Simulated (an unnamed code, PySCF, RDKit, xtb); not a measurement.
# Isomers of [C7H7F2]+, a sample narrowed down

Which of a sample of isomers of [C7H7F2]+ (charge +1) is the most stable in the gas at 298.15 K, and what are its properties? The sample is small against all isomers, and the most stable one of this formula need not be in it.

The funnel: GFN2-xTB relaxations, single points with a density functional, relaxations at r2SCAN-D4/def2-SVP, harmonic vibrations (at GFN2-xTB), and a last energy at a higher level. All values are calculated.

1 further run of the same task is left out (set aside as unsound or not needed).

## 1. Candidates

Isomers were taken from a list of plausible structures; this is a sample, not all of them. That gives 7 candidates.

```csv
label,SMILES,spin
c096,C[C@@H]1C=CC(F)=C(F)[CH+]1,singlet
c308,C=C(CF)C[c+]1cc1F,singlet
c627,Cc1c(/C=C/F)[c+]1CF,singlet
c703,CC1=CC=C(F)C[C+]1F,singlet
c817,FC(F)C1=C[CH+]CC=C1,singlet
c862,FC(F)C1=CC[CH+]C=C1,singlet
c962,C=C[C@@H]1C=C[C+](F)[C@@H]1F,singlet
```

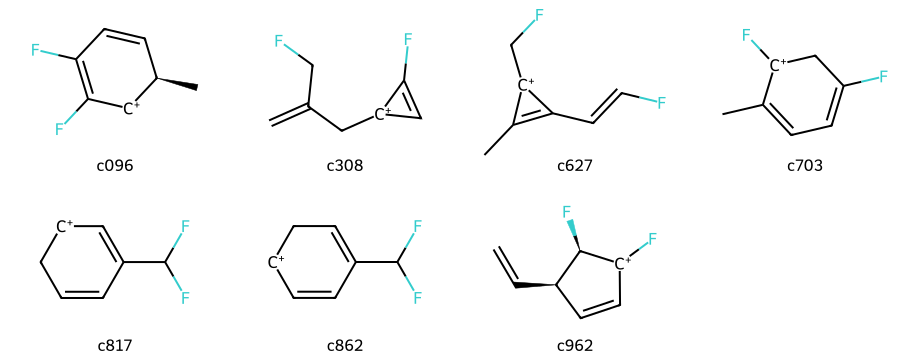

Structural formulas of the candidates.

Candidates are built by distance geometry, with a force field where one applies, in up to four conformers (letters a to d).

## 2. Search with GFN2-xTB

All 15 starts are relaxed the same way. One of them, c096a (taken from a list of plausible isomers, embedded by distance geometry and MMFF94), in full:

File start.xyz:

```xyz
16
c096a
C     -1.718529     1.226168    -0.243095
C     -0.510654     0.758566    -1.004850
C     -0.748948    -0.590651    -1.661627
C      0.001883    -1.634905    -1.469654
C      1.107153    -1.616744    -0.538679
C      1.449272    -0.462068     0.056210
C      0.738495     0.776208    -0.099395
F      1.868276    -2.701717    -0.357174
F      2.577805    -0.397717     0.899956
H     -1.587797     2.187100     0.236078
H     -2.565149     1.262901    -0.853065
H     -1.948186     0.550432     0.616025
H     -0.321672     1.508377    -1.799559
H     -1.610036    -0.626992    -2.364150
H     -0.206896    -2.615915    -1.948185
H      1.074315     1.677586     0.352947
```

Run with:

```sh
$ xtb start.xyz --gfn 2 --opt --chrg 1
```

Log, shortened:

```text
* xtb version 6.7.1
[...]
          :  # basis functions                  43          :
[...]
          :  # electrons                        48          :
[...]
          :  Hamiltonian                  GFN2-xTB          :
[...]
          :  net charge                          1          :
          :  unpaired electrons                  0          :
[...]
   *** convergence criteria satisfied after 12 iterations ***
[...]
   *** GEOMETRY OPTIMIZATION CONVERGED AFTER 13 ITERATIONS ***
[...]
   *** convergence criteria satisfied after 3 iterations ***
[...]
         ::                     SUMMARY                     ::
         :::::::::::::::::::::::::::::::::::::::::::::::::::::
         :: total energy             -27.514567513894 Eh    ::
         :: gradient norm              0.000422566779 Eh/a0 ::
         :: HOMO-LUMO gap              2.361165112218 eV    ::
         ::.................................................::
         :: SCC energy               -27.853544660116 Eh    ::
         :: -> isotropic ES            0.117623986172 Eh    ::
         :: -> anisotropic ES         -0.012008097029 Eh    ::
         :: -> anisotropic XC          0.004768222694 Eh    ::
         :: -> dispersion             -0.010407640528 Eh    ::
         :: repulsion energy           0.338977146222 Eh    ::
         :: add. restraining           0.000000000000 Eh    ::
         :: total charge               1.000000000000 e     ::
         :::::::::::::::::::::::::::::::::::::::::::::::::::::
[...]
        24        2.0000           -0.6304693             -17.1559 (HOMO)
        25                         -0.5436981             -14.7948 (LUMO)
[...]
     #   Z          covCN         q      C6AA      α(0)
     1   6          3.753    -0.122    22.892     6.823
     2   6          3.863    -0.011    20.733     6.475
     3   6          2.911     0.019    27.585     8.612
     4   6          2.902    -0.029    28.716     8.786
     5   6          2.778     0.223    23.298     7.906
     6   6          2.761     0.187    23.987     8.020
     7   6          2.909    -0.006    28.182     8.705
     8   9          0.789    -0.070     9.973     3.730
     9   9          0.788    -0.128    10.520     3.831
    10   1          0.925     0.103     1.762     2.076
    11   1          0.925     0.102     1.771     2.081
    12   1          0.925     0.099     1.795     2.095
    13   1          0.921     0.209     1.053     1.605
    14   1          0.925     0.136     1.490     1.909
[...]
molecular dipole:
                 x           y           z       tot (Debye)
 q only:       -0.973       0.302      -1.977
   full:       -0.886       0.271      -2.059       5.737
molecular quadrupole (traceless):
[...]
          | TOTAL ENERGY              -27.514567513894 Eh   |
          | GRADIENT NORM               0.000422566779 Eh/α |
          | HOMO-LUMO GAP               2.361165112218 eV   |
           -------------------------------------------------
[...]
```

## 3. The minima found

15 of the 15 relaxations converged; 3 ended on a minimum already found. 12 distinct structures remain:

```csv
label,start,SMILES after,spin,energy (kcal/mol),note
c703a,drawn,CC1=CC=C(F)C[C+]1F,singlet,0.0,
c817a,drawn,FC(F)C1=C[CH+]CC=C1,singlet,8.6,
c862a,drawn,FC(F)C1=CC[CH+]C=C1,singlet,9.6,
c096a,drawn,C[C@@H]1C=CC(F)=C(F)[CH+]1,singlet,13.2,
c962a,drawn,[CH2+][C@H]1[C@@H]2C=C(F)[C@H](F)[C@H]12,singlet,39.8,bonds changed
c962c,drawn,C=C[C@@H]1C=C[C+](F)[C@@H]1F,singlet,40.8,
c627b,drawn,Cc1c(/C=C/F)[c+]1CF,singlet,42.7,
c627a,drawn,Cc1c(/C=C/F)[c+]1CF,singlet,44.5,
c962b,drawn,C=C[C@@H]1C=C[C+](F)[C@@H]1F,singlet,44.6,
c627c,drawn,Cc1c(/C=C/F)[c+]1CF,singlet,44.7,
c308c,drawn,C=C(CF)C[c+]1cc1F,singlet,71.6,
c308a,drawn,C=C(CF)C[c+]1cc1F,singlet,71.9,
```

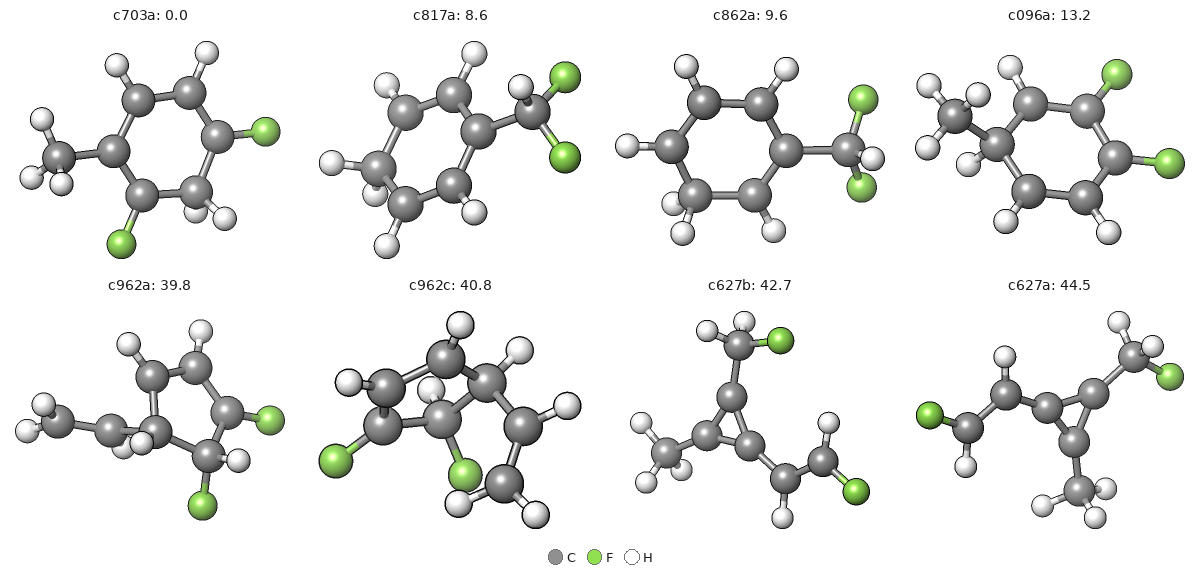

The 8 lowest minima that did not fall apart, with their GFN2-xTB energies in kcal/mol.

## 4. Screening with a density functional

A choice of the minima (the low ones first, few conformers of a pattern, up to a cap) and the lowest that fell apart get a single point at r2SCAN-D4/def2-SVP on the tight-binding geometry, and one at HF/STO-3G for comparison. The lowest singlets are also tried as triplets at the same geometry (label ending in t). The first, c703a:

File input.yaml:

```yaml
basis:
  gaussian:
    orbitals: def2-SVP
crystal:
  periodic: [false, false, false]
  atoms:
    - {symbol: C, position_ang: [-1.023708, 1.617978, -2.042560]}
    - {symbol: C, position_ang: [-0.527643, 0.506368, -1.186344]}
    - {symbol: C, position_ang: [-1.037398, -0.798520, -1.279706]}
    - {symbol: C, position_ang: [-0.592312, -1.859147, -0.489605]}
    - {symbol: C, position_ang: [0.395437, -1.640251, 0.433690]}
    - {symbol: C, position_ang: [1.011175, -0.322688, 0.625020]}
    - {symbol: C, position_ang: [0.469056, 0.720203, -0.252647]}
    - {symbol: F, position_ang: [0.842574, -2.607189, 1.193943]}
    - {symbol: F, position_ang: [0.993124, 1.914683, -0.108279]}
    - {symbol: H, position_ang: [-1.396921, 2.434876, -1.425751]}
    - {symbol: H, position_ang: [-1.816479, 1.284361, -2.703861]}
    - {symbol: H, position_ang: [-0.210367, 2.024404, -2.643461]}
    - {symbol: H, position_ang: [-1.818771, -0.989179, -2.003371]}
    - {symbol: H, position_ang: [-1.018775, -2.845251, -0.601087]}
    - {symbol: H, position_ang: [0.936892, -0.011137, 1.682954]}
    - {symbol: H, position_ang: [2.108253, -0.390321, 0.503663]}
total_charge: 1
hamiltonian:
  xc: r2scan
  dispersion: d4
scf:
  lower_state_search: "off"
```

Run with:

```sh
$ dft run input.yaml --threads 4 --pin off --max-ram 7830MiB --events-out events.jsonl --progress --plain --runs-dir runs
```

Log, shortened:

```text
Warning: RAYON_NUM_THREADS=4 ignored (pool sized by the plan → 4); use --threads N
Functional definition: r2SCAN
  name "r2SCAN"
[...]
1808 factors; their error is unknown
[...]
mean field -12782.55148997 eV, -469.7501029319 hartree, gradient 1.7e-6 eV, S^2 0.000000; 0 other end points of the search recorded, 0 dependent functions left out
reference -12782.55149949 eV, -469.7501032818 hartree; 33, 33 occupied and 128, 128 virtual orbitals, 1808 factors
Total energy: -12782.65157483 eV, -469.7537809827 hartree
Checks for a lower state left out: stability, starts, cluster_reference, orbital_swaps, neighbouring_geometries, increment
```

Wall time 2.7 s (4 threads of Arm Neoverse V1, shared host); peak memory 0.22 GiB.

Relative energies in kcal/mol, each column from its lowest structure that stays in one piece:

```csv
label,SMILES,spin,GFN2-xTB,HF/STO-3G,r2SCAN-D4/def2-SVP
c703a,CC1=CC=C(F)C[C+]1F,singlet,0.0,0.0,0.0
c817a,FC(F)C1=C[CH+]CC=C1,singlet,8.6,18.9,8.3
c862a,FC(F)C1=CC[CH+]C=C1,singlet,9.6,20.5,8.8
c096a,C[C@@H]1C=CC(F)=C(F)[CH+]1,singlet,13.2,13.2,12.9
c703at,CC1=CC=C(F)C[C+]1F,triplet,–,–,43.7
c862at,FC(F)C1=CC[CH+]C=C1,triplet,–,–,62.0
c817at,FC(F)C1=C[CH+]CC=C1,triplet,–,–,63.0
```

## 5. Refinement at r2SCAN-D4/def2-SVP

4 candidates are relaxed at r2SCAN-D4/def2-SVP (chosen among the lowest in one piece). The first, c703a:

input.yaml, as its differences from that of step 4:

```diff
@@ -1,4 +1 @@
-basis:
-  gaussian:
-    orbitals: def2-SVP
 crystal:
@@ -22,2 +19,5 @@
     - {symbol: H, position_ang: [2.108253, -0.390321, 0.503663]}
+basis:
+  gaussian:
+    orbitals: def2-SVP
 total_charge: 1
@@ -28 +28,3 @@
   lower_state_search: "off"
+relax:
+  f_tol: 0.006
```

Run with:

```sh
$ dft run input.yaml --threads 4 --pin off --max-ram 7830MiB --events-out events.jsonl --progress --plain --runs-dir runs
```

Log, shortened:

```text
Warning: RAYON_NUM_THREADS=4 ignored (pool sized by the plan → 4); use --threads N
[...]
Functional definition: r2SCAN
  name "r2SCAN"
[...]
1808 factors; their error is unknown
[...]
mean field -12782.55148790 eV, -469.7501028556 hartree, gradient 4.8e-6 eV, S^2 0.000000; 0 other end points of the search recorded, 0 dependent functions left out
[...]
reference -12782.55149742 eV, -469.7501032055 hartree; 33, 33 occupied and 128, 128 virtual orbitals, 1808 factors
relax step   1: F+E_penalty+E_count = -12782.65156323 eV  Δ(F+E_penalty+E_count) = +0.000e0 eV  max|allowed force component| = 4.831e-1 eV/Å  Δτ_max = 0.0000 Å  (23 SCF iters, accepted)
[...]
relax step   4: F+E_penalty+E_count = -12782.69487934 eV  Δ(F+E_penalty+E_count) = -9.237e-5 eV  max|allowed force component| = 2.033e-2 eV/Å  Δτ_max = 0.0029 Å  (24 SCF iters, accepted)
[...]
Atom 7 at     0.856584    -2.604665     1.205629 Å, force     0.002372    -0.000795     0.000970 eV/Å
Atom 8 at     0.997489     1.905386    -0.103846 Å, force     0.000700     0.000139     0.000401 eV/Å
Atom 9 at    -1.410011     2.467872    -1.433378 Å, force     0.000395    -0.000442    -0.000346 eV/Å
Atom 10 at    -1.825622     1.301008    -2.717077 Å, force     0.000332     0.000462     0.000152 eV/Å
Atom 11 at    -0.208828     2.052201    -2.667600 Å, force    -0.000409    -0.000200     0.000541 eV/Å
Atom 12 at    -1.818548    -0.996030    -1.998914 Å, force     0.001549     0.000308     0.000542 eV/Å
Atom 13 at    -1.021262    -2.884076    -0.590639 Å, force    -0.001133     0.001975    -0.002388 eV/Å
Atom 14 at     0.915156    -0.014652     1.689452 Å, force     0.000118    -0.000462     0.000587 eV/Å
Atom 15 at     2.113076    -0.400100     0.490324 Å, force     0.000068     0.000517     0.001925 eV/Å
Dipole moment:    -0.137905    -0.105700    -0.106958 e Å
Checks for a lower state left out: stability, starts, cluster_reference, orbital_swaps, neighbouring_geometries, increment
```

Run time: 14 s. Hardware: 4 threads of Arm Neoverse V1, shared host; peak memory 0.23 GiB.

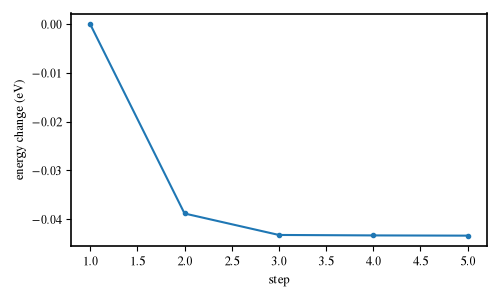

Energy along the run, all evaluated steps.

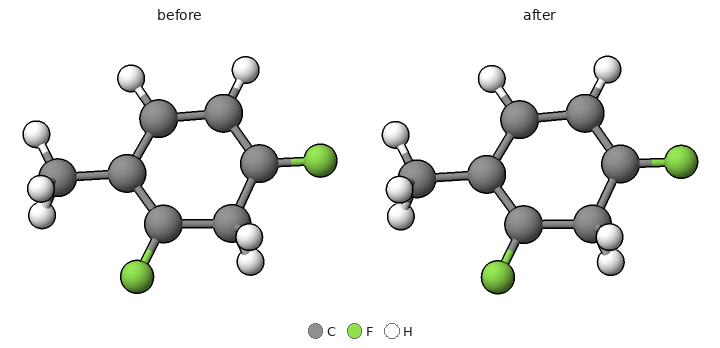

Before and after, at one scale.

After the run. Bond lengths: C1–C2 1.498 Å, C2–C3 1.416 Å, C3–C4 1.410 Å, C4–C5 1.371 Å, C5–C6 1.474 Å, C2–C7 1.382 Å, C6–C7 1.475 Å, C5–F8 1.300 Å, C7–F9 1.304 Å, C1–H10 1.101 Å, C1–H11 1.097 Å, C1–H12 1.101 Å, C3–H13 1.096 Å, C4–H14 1.092 Å, C6–H15 1.112 Å, C6–H16 1.112 Å. Some angles: C1–C2–C3 123.4°, C1–C2–C7 121.3°, C3–C2–C7 115.3°, C2–C3–C4 125.4°, C3–C4–C5 118.0°, C4–C5–C6 122.4°, C4–C5–F8 121.7°, C6–C5–F8 115.9°, C5–C6–C7 114.5°, C2–C7–C6 124.5°.

## 6. After refinement

```csv
label,spin,r2SCAN-D4/def2-SVP (kcal/mol),"r2SCAN-D4/def2-SVP, relaxed (kcal/mol)",time
c703a,singlet,0.0,0.0,14 s
c817a,singlet,8.3,8.2,16 s
c862a,singlet,8.8,8.7,27 s
c096a,singlet,12.9,12.7,17 s
```

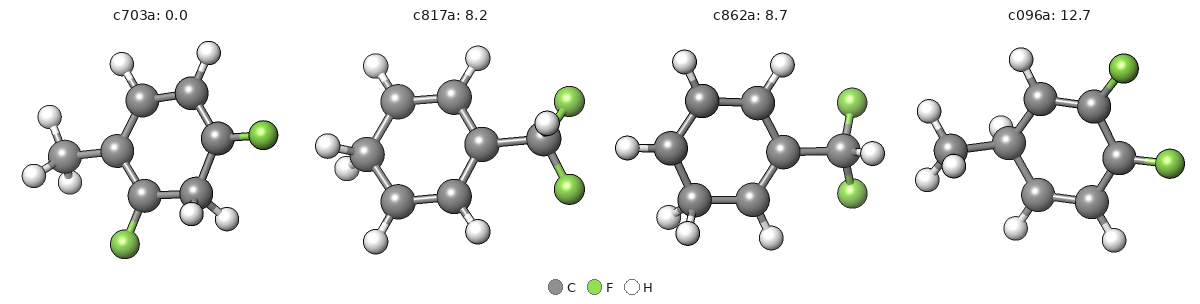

The relaxed structures, with energies at r2SCAN-D4/def2-SVP in kcal/mol.

## 7. Vibrations and thermal terms

The lowest few in one piece go on as finalists (c096a drops out). In this search the thermal terms come from GFN2-xTB at its own nearest minimum. The first, c703a:

File start.xyz:

```xyz
16
c703a
C     -1.023536     1.642028    -2.050535
C     -0.526645     0.520986    -1.190045
C     -1.026378    -0.801784    -1.266654
C     -0.589699    -1.886726    -0.478942
C      0.400459    -1.656637     0.441445
C      1.012111    -0.328087     0.627325
C      0.469792     0.722465    -0.253947
F      0.856584    -2.604665     1.205629
F      0.997489     1.905386    -0.103846
H     -1.410011     2.467872    -1.433378
H     -1.825622     1.301008    -2.717077
H     -0.208828     2.052201    -2.667600
H     -1.818548    -0.996030    -1.998914
H     -1.021262    -2.884076    -0.590639
H      0.915156    -0.014652     1.689452
H      2.113076    -0.400100     0.490324
```

Run with:

```sh
$ xtb start.xyz --gfn 2 --ohess tight --chrg 1
```

Log, shortened:

```text
* xtb version 6.7.1
[...]
          :  # basis functions                  43          :
[...]
          :  # electrons                        48          :
[...]
          :  Hamiltonian                  GFN2-xTB          :
[...]
          :  net charge                          1          :
          :  unpaired electrons                  0          :
[...]
   *** convergence criteria satisfied after 12 iterations ***
[...]
   *** GEOMETRY OPTIMIZATION CONVERGED AFTER 6 ITERATIONS ***
[...]
   *** convergence criteria satisfied after 3 iterations ***
[...]
         ::                     SUMMARY                     ::
         :::::::::::::::::::::::::::::::::::::::::::::::::::::
         :: total energy             -27.535652679508 Eh    ::
         :: gradient norm              0.000089973468 Eh/a0 ::
         :: HOMO-LUMO gap              1.937205692539 eV    ::
         ::.................................................::
         :: SCC energy               -27.875726371781 Eh    ::
         :: -> isotropic ES            0.113892643844 Eh    ::
         :: -> anisotropic ES         -0.012740532702 Eh    ::
         :: -> anisotropic XC          0.004918731850 Eh    ::
         :: -> dispersion             -0.010309877489 Eh    ::
         :: repulsion energy           0.340073692272 Eh    ::
         :: add. restraining           0.000000000000 Eh    ::
         :: total charge               1.000000000000 e     ::
         :::::::::::::::::::::::::::::::::::::::::::::::::::::
[...]
        24        2.0000           -0.6058933             -16.4872 (HOMO)
        25                         -0.5347025             -14.5500 (LUMO)
[...]
molecular dipole:
                 x           y           z       tot (Debye)
 q only:       -0.220      -0.490      -1.001
   full:       -0.126      -0.540      -0.891       2.668
molecular quadrupole (traceless):
[...]
          | TOTAL ENERGY              -27.535652679505 Eh   |
          | TOTAL ENTHALPY            -27.409497755561 Eh   |
          | TOTAL FREE ENERGY         -27.450492508565 Eh   |
          | GRADIENT NORM               0.000089924110 Eh/α |
[...]
```

## 8. Thermal terms of the finalists

As xtb prints them, at 298.15 K, with its own treatment of low modes:

```csv
label,SMILES,spin,lowest mode (cm⁻¹),zero-point (kcal/mol),G − E (kcal/mol)
c703a,CC1=CC=C(F)C[C+]1F,singlet,58i,73.7,53.4
c817a,FC(F)C1=C[CH+]CC=C1,singlet,43,73.4,52.6
c862a,FC(F)C1=CC[CH+]C=C1,singlet,33,73.4,52.6
```

c703a keeps an imaginary mode, so the thermal terms were not taken at a true minimum.

## 9. Energies at the top level

Each finalist gets a single point at CCSD(T)/def2-SVP + MP2/def2-TZVPP - MP2/def2-SVP.

c703a, CCSD(T)/def2-SVP:

File input.yaml:

```yaml
crystal:
  periodic: [false, false, false]
  atoms:
    - {symbol: C, position_ang: [-1.023536, 1.642028, -2.050535]}
    - {symbol: C, position_ang: [-0.526645, 0.520986, -1.190045]}
    - {symbol: C, position_ang: [-1.026378, -0.801784, -1.266654]}
    - {symbol: C, position_ang: [-0.589699, -1.886726, -0.478942]}
    - {symbol: C, position_ang: [0.400459, -1.656637, 0.441445]}
    - {symbol: C, position_ang: [1.012111, -0.328087, 0.627325]}
    - {symbol: C, position_ang: [0.469792, 0.722465, -0.253947]}
    - {symbol: F, position_ang: [0.856584, -2.604665, 1.205629]}
    - {symbol: F, position_ang: [0.997489, 1.905386, -0.103846]}
    - {symbol: H, position_ang: [-1.410011, 2.467872, -1.433378]}
    - {symbol: H, position_ang: [-1.825622, 1.301008, -2.717077]}
    - {symbol: H, position_ang: [-0.208828, 2.052201, -2.667600]}
    - {symbol: H, position_ang: [-1.818548, -0.996030, -1.998914]}
    - {symbol: H, position_ang: [-1.021262, -2.884076, -0.590639]}
    - {symbol: H, position_ang: [0.915156, -0.014652, 1.689452]}
    - {symbol: H, position_ang: [2.113076, -0.400100, 0.490324]}
basis:
  gaussian:
    orbitals: def2-SVP
correlation:
  method: ccsd_t
  frozen_orbitals: {H: 0, C: 1, F: 1}
total_charge: 1
```

Run with:

```sh
$ dft run input.yaml --threads 4 --pin off --max-ram 7830MiB --events-out events.jsonl --progress --plain --runs-dir runs
```

Log, shortened:

```text
Warning: RAYON_NUM_THREADS=4 ignored (pool sized by the plan → 4); use --threads N
Functional definition: HF
  name "HF"
[...]
1644 factors; integrals over basis functions are off by at most 1.5e-3 eV
[...]
mean field -12718.22066416 eV, -467.3859886882 hartree, gradient 9.9e-6 eV, S^2 0.000000; 0 other end points of the search recorded, 0 dependent functions left out; unrestricted orbitals would lower it
9 core orbitals not correlated: weight in the atoms' cores, before any rotation towards them, 1.000 or more for the frozen orbitals, at most 0.000 for the correlated occupied ones
reference -12718.22066416 eV, -467.3859886882 hartree; 24, 24 occupied and 128, 128 virtual orbitals, 1644 factors
second order -34.52321442 eV of doubles, -0.00000000 eV of singles
cycle   1  -34.85200218 eV  change   -3.3e-1 eV  update   1.5e-1
[...]
cycle  12  -35.97617527 eV  change   -9.7e-6 eV  update   1.9e-5
perturbative correction -1.32435380 eV, -0.0486691046 hartree
Total energy: -12755.52119323 eV, -468.7567578485 hartree
```

Run time: 71 s. Hardware: 4 threads of Arm Neoverse V1, shared host; peak memory 1.9 GiB.

## 10. c703a at MP2/def2-TZVPP

input.yaml, as its differences from that of step 9:

```diff
@@ -21,6 +21,6 @@
   gaussian:
-    orbitals: def2-SVP
+    orbitals: def2-TZVPP
+total_charge: 1
 correlation:
-  method: ccsd_t
+  method: mp2
   frozen_orbitals: {H: 0, C: 1, F: 1}
-total_charge: 1
```

Run with:

```sh
$ dft run input.yaml --threads 4 --pin off --max-ram 7830MiB --events-out events.jsonl --progress --plain --runs-dir runs
```

Log:

```text
Warning: RAYON_NUM_THREADS=4 ignored (pool sized by the plan → 4); use --threads N
Functional definition: HF
  name "HF"
  exchange = exact_x
  correlation = 0
2323 factors; integrals over basis functions are off by at most 1.1e-3 eV
mean field evaluation 1: about -12726.3611 eV, gradient 5.1e1 eV
mean field evaluation 2: about -12726.8030 eV, gradient 5.1e1 eV
mean field evaluation 4: about -12732.9896 eV, gradient 6.1e0 eV
mean field evaluation 8: about -12733.1233 eV, gradient 5.4e-1 eV
mean field -12733.12611333 eV, -467.9337538420 hartree, gradient 8.4e-6 eV, S^2 0.000000; 0 other end points of the search recorded, 0 dependent functions left out; unrestricted orbitals would lower it
mean field evaluation 16: about -12733.0984 eV, gradient 2.1e0 eV
9 core orbitals not correlated: weight in the atoms' cores, before any rotation towards them, 1.000 or more for the frozen orbitals, at most 0.000 for the correlated occupied ones
reference -12733.12611333 eV, -467.9337538420 hartree; 24, 24 occupied and 344, 344 virtual orbitals, 2323 factors
second order -43.05511646 eV of doubles, -0.00000000 eV of singles
Total energy: -12776.18122979 eV, -469.5160001883 hartree
```

It took 14 s on 4 threads of Arm Neoverse V1, shared host; peak memory 1.6 GiB.

(Continued in part 2 of 2.)
